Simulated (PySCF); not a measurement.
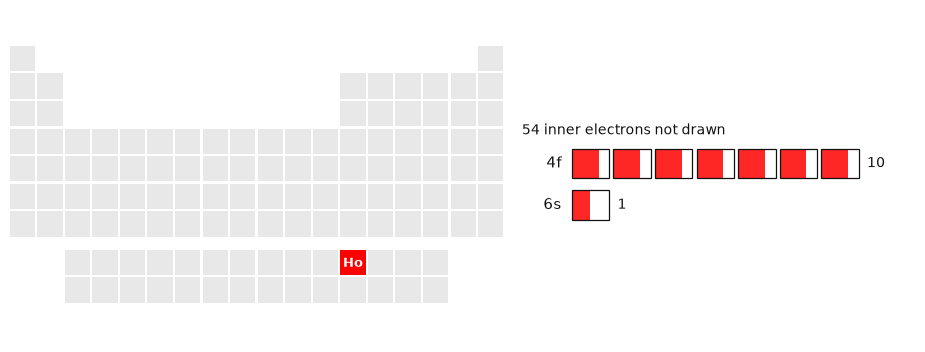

Left, the place of holmium in the periodic table; right, the outer shells of the nominal configuration: a box for each of the 2l + 1 orbitals, shaded by the share of the shell that is filled, with the electron count at the right.

Run report: Ho²⁺, atomic calculation

Ho²⁺, configuration 1s2 2s2 2p6 3s2 3p6 3d10 4s2 4p6 4d10 4f10 5s2 5p6 6s1, multiplicity 6. Computed at this level: unrestricted LDA, x2c-TZVPPall plus 1 even-tempered diffuse shell per l, spin-free X2C-1e, Gaussian nucleus (PySCF).

**Log (extracts)**
```
damping factor = 0
level_shift factor = 0
DIIS = <class 'pyscf.scf.diis.CDIIS'>
diis_start_cycle = 1
diis_space = 10
diis_damp = 0
SCF conv_tol = 1e-09
SCF conv_tol_grad = None
number electrons alpha = 35  beta = 30
XC functionals = LDA,VWN
    P. A. M. Dirac.,  Math. Proc. Cambridge Philos. Soc. 26, 376 (1930)
    F. Bloch.,  Z. Phys. 57, 545 (1929)
    S. H. Vosko, L. Wilk, and M. Nusair.,  Can. J. Phys. 58, 1200 (1980)
cycle= 1 E= -12606.2674311657  delta_E= -0.0251  |g|= 0.528  |ddm|= 0.767
cycle= 2 E= -12606.2048525214  delta_E= 0.0626  |g|= 1.02  |ddm|= 0.568
cycle= 3 E= -12606.2927483719  delta_E= -0.0879  |g|= 0.0277  |ddm|= 0.374
cycle= 4 E= -12606.294177108  delta_E= -0.00143  |g|= 0.032  |ddm|= 1.17
cycle= 5 E= -12606.2937881399  delta_E= 0.000389  |g|= 0.0571  |ddm|= 0.843
cycle= 6 E= -12606.292836658  delta_E= 0.000951  |g|= 0.00245  |ddm|= 1.78
cycle= 7 E= -12606.2928842475  delta_E= -4.76e-05  |g|= 0.00489  |ddm|= 0.115
cycle= 8 E= -12606.2928810865  delta_E= 3.16e-06  |g|= 0.00441  |ddm|= 0.00741
cycle= 9 E= -12606.2928334593  delta_E= 4.76e-05  |g|= 0.00126  |ddm|= 0.129
cycle= 10 E= -12606.292836258  delta_E= -2.8e-06  |g|= 0.00121  |ddm|= 0.0146
cycle= 11 E= -12606.2928305733  delta_E= 5.68e-06  |g|= 0.00026  |ddm|= 0.0493
cycle= 12 E= -12606.2928318497  delta_E= -1.28e-06  |g|= 0.000896  |ddm|= 0.0215
cycle= 13 E= -12606.2928304976  delta_E= 1.35e-06  |g|= 0.000138  |ddm|= 0.025
cycle= 14 E= -12606.2928304943  delta_E= 3.31e-09  |g|= 0.000204  |ddm|= 0.0107
cycle= 15 E= -12606.2928304545  delta_E= 3.98e-08  |g|= 1.51e-05  |ddm|= 0.00517
cycle= 16 E= -12606.2928304543  delta_E= 1.27e-10  |g|= 3.54e-06  |ddm|= 0.000253
converged SCF energy = -12606.2928304543  <S^2> = 8.7513274  2S+1 = 6.0004425
```

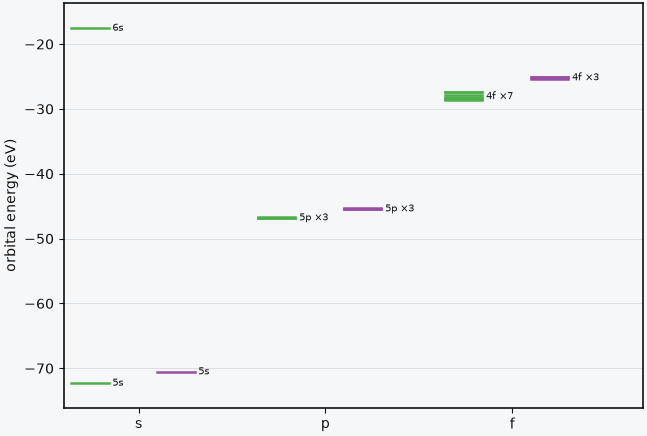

Orbital energies of the mean field, from the top down to −72.3 eV, by angular momentum, α spin at the left of each column and β at the right; ×n counts the orbitals under one label. Empty levels that the record names by l alone aren't drawn. The highest filled orbital is 6s α at −17.5 eV, the lowest empty one f β at −24.9 eV.

**Input file**
```python
from pyscf import gto, scf, dft, mp, cc
import basis_set_exchange as bse
mol = gto.M(atom="Ho 0 0 0", charge=2, spin=5, symmetry="D2h",
            basis=gto.basis.parse(bse.get_basis("x2c-TZVPPall", elements=["Ho"], fmt="nwchem", augment_diffuse=1)),
            nucmod="G")
mf = dft.UKS(mol, xc="LDA,VWN").sfx2c1e()
mf.irrep_nelec = {'Ag': (10, 9), 'B1g': (2, 2), 'B2g': (2, 2), 'B3g': (2, 2), 'Au': (1, 0), 'B1u': (6, 4), 'B2u': (6, 6), 'B3u': (6, 5)}
mf.kernel()
```

The script is an equivalent of what the driver set up; the driver started from orbitals of its own, so the log can be shorter than this script's would be, and it computed the properties (radii, ⟨L²⟩, response) afterwards. It held the occupations shell by shell, which the script's counts by irreducible representation don't always enforce.

**Results in brief**

| quantity | value |
| --- | --- |
| outcome | converged |
| total energy | −12606.2928 hartree |
| ⟨S²⟩ | 8.751 |
| ⟨L²⟩ | 34.00 |
| SCF iterations | 16 |
| hardware | 1 CPU thread, shared host |
| CPU time | 6.4 s (integrals apart) |

**Notes**

The driver held the occupations shell by shell, and empty d levels lie below the filled 6s. The script shown fixes the counts by irreducible representation only, so by itself it can fall to another configuration. This is not the ground configuration of the species. ⟨L²⟩ departs from that of the intended term, so the determinant mixes terms.
